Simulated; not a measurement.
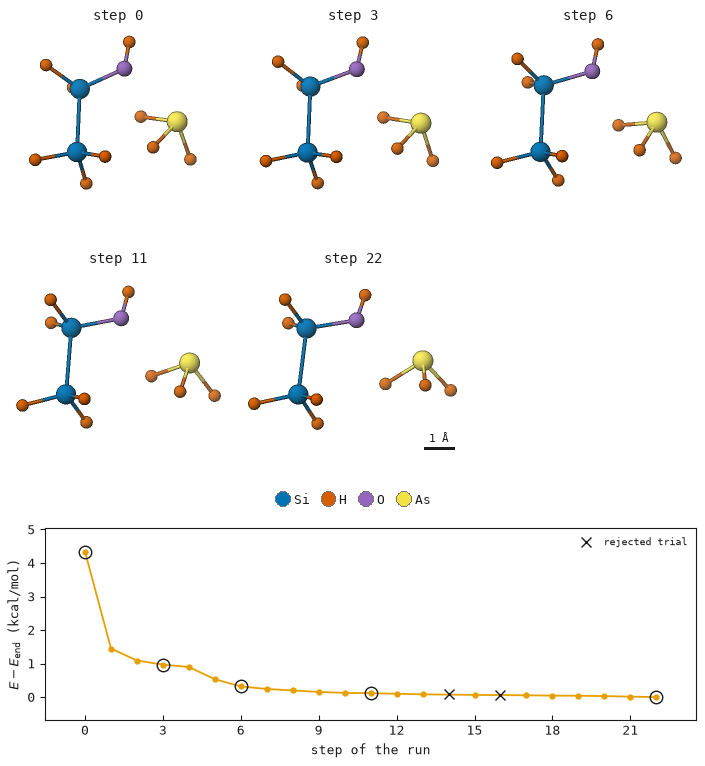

Frames of a relaxation of Si2AsH9O, marked on the history of the run. The picture is a ball-and-stick view, seen at a tilt.

The run was meant to prepare an end point of a later path (reaction) calculation, from a guessed geometry; whether the relaxed structure still is that end point isn't judged here.

The calculation used RKS PBE/def2-SVP. Set-up: no spin polarisation; force threshold 0.03 eV/Å; at most 50 steps.

### Describe the path.

Over 20 accepted moves (22 points after the start) the energy falls by 4.34 kcal/mol. The largest force component goes from 1.1 to 0.027 eV/Å. The line search rejected the trial steps at points 14, 16 of the run, counted from 0. The forces were under the threshold at step 9 (counted from 0), but the run went on from there. An H atom moves most after the best rigid fit: 1.27 Å. Largest moves by element: H 1.27 Å, As 0.63 Å, Si 0.49 Å, O 0.38 Å. Among the contacts that change: Si–Si 2.260 → 2.351 Å, As–H 1.515 → 1.538 Å, As–H 1.555 → 1.545 Å. Bond angles that change, for instance: Si–Si–O 108.5° → 105.6°, Si–Si–H 113.4° → 110.8°. Among other motions, groups turn about Si–Si by about 35°. From step 0 to 3: H and As atoms move most (0.33 Å), energy −3.37 kcal/mol. From step 3 to 6: an H atom moves most (0.38 Å), energy −0.65 kcal/mol. From step 6 to 11: H atoms move most (0.36 Å), energy −0.20 kcal/mol. From step 11 to 22: an H atom moves most (0.40 Å), energy −0.12 kcal/mol.

```
step  E − E(0), kcal/mol  largest force component, eV/Å      note
   0                0.00                         1.1135          
   1               -2.89                         0.2558          
   2               -3.25                         0.1194          
   3               -3.37                         0.0658          
   4               -3.44                         0.3449          
   5               -3.80                         0.2199          
   6               -4.02                         0.0566          
   7               -4.10                         0.1430          
   8               -4.14                         0.0851          
   9               -4.19                         0.0223          
  10               -4.21                         0.0343          
  11               -4.22                         0.1260          
  12               -4.24                         0.0621          
  13               -4.26                         0.0051          
  14               -4.26                         0.1851  rejected
  15               -4.27                         0.0368          
  16               -4.27                         0.1409  rejected
  17               -4.29                         0.0350          
  18               -4.29                         0.0615          
  19               -4.30                         0.1389          
  20               -4.31                         0.0923          
  21               -4.33                         0.0112          
  22               -4.34                         0.0270
```

Limits of the set-up: the start holds two separate molecules, 2.5 Å apart at their closest, whose relative position is a soft coordinate and is computed without a dispersion correction.

The PBE/def2-SVP relaxation behind this (13 atoms in its input) took 56 s (wall time) on 4 threads of Arm Neoverse N1, with a peak memory of 0.18 GiB. Command: `dft run input.yaml --threads 4 --pin off --max-ram 5120MiB --backend cpu --events-out ev --progress --plain --runs-dir out`. The host was shared with other jobs. The program was a development build.
